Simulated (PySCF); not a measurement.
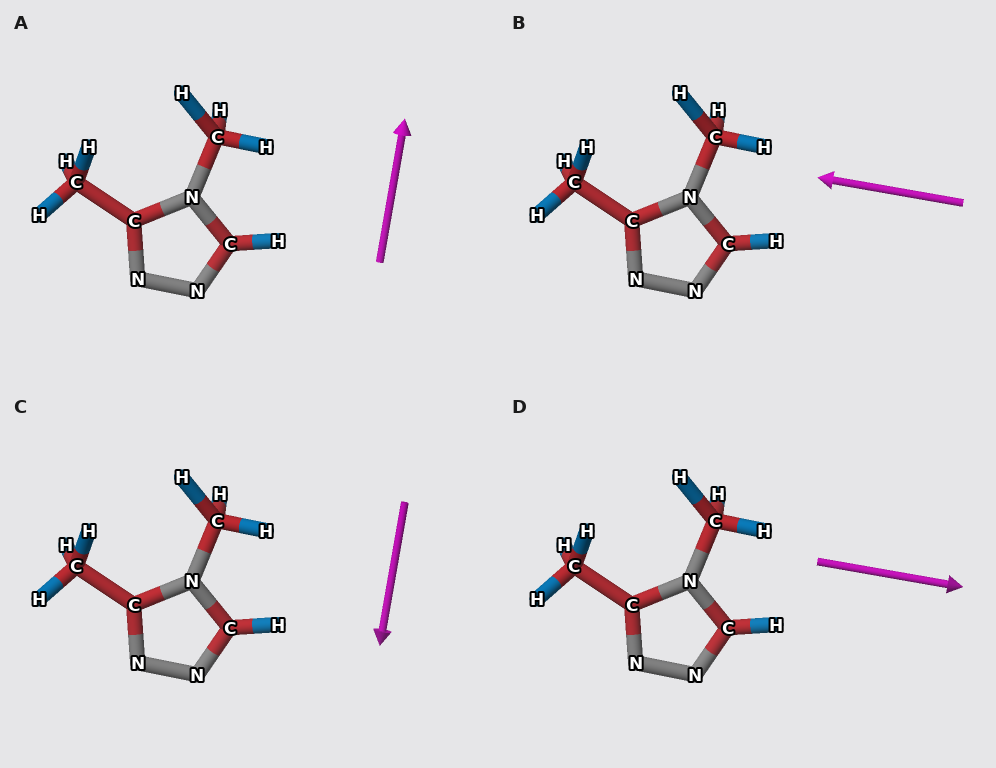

The same molecule four times, each with an arrow. Geometry: a distorted geometry made from a computed GFN2-xTB structure, not a minimum. Level of theory: CAM-B3LYP/def2-SVPD, gas phase (PySCF 2.14.0).

Which arrow points along the dipole moment, from the negative to the positive end?

Answer. A. The dipole moment is 5.72 D.

Timing: the TDDFT CAM-B3LYP/def2-SVPD run behind this (14 atoms in its input) took 40 s (wall time) on one thread of Arm Neoverse V1, with a peak memory of 0.91 GiB. The host was shared with other jobs.
